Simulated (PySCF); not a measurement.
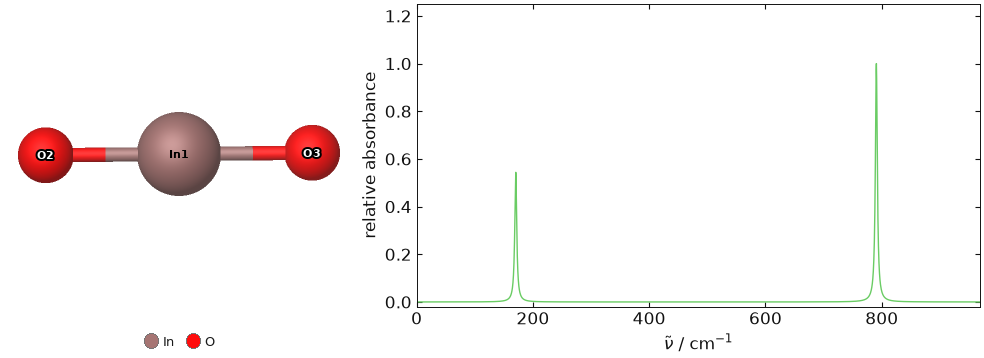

Infrared spectrum of InO₂⁻, singlet (point group D∞h). Unscaled harmonic wavenumbers and double-harmonic intensities, PBE0/def2-TZVPD (ECP) in PySCF, isolated molecule. The structure is the lowest point that the starts tried gave, with the shape that electron-pair counting expects. Degenerate modes count as one line, with their intensities summed. Lorentzian lines of 4 cm⁻¹ full width. Close modes add up in the curve.

Which modes are missing from the spectrum (below 0.05 km/mol)?

Answer. 695.5 cm⁻¹ (σg+).

List the modes.

Answer.
```tsv
cm⁻¹	km/mol	symmetry
170.5	118.4	πu (×2)
695.5	0.0	σg+
790.7	217.9	σu+
```

Run time: one of the runs behind this, made with PySCF (3 atoms in its input), took 14 s on 2 threads of Intel Xeon 6975P-C (Granite Rapids). The host was shared, so the time is rough.
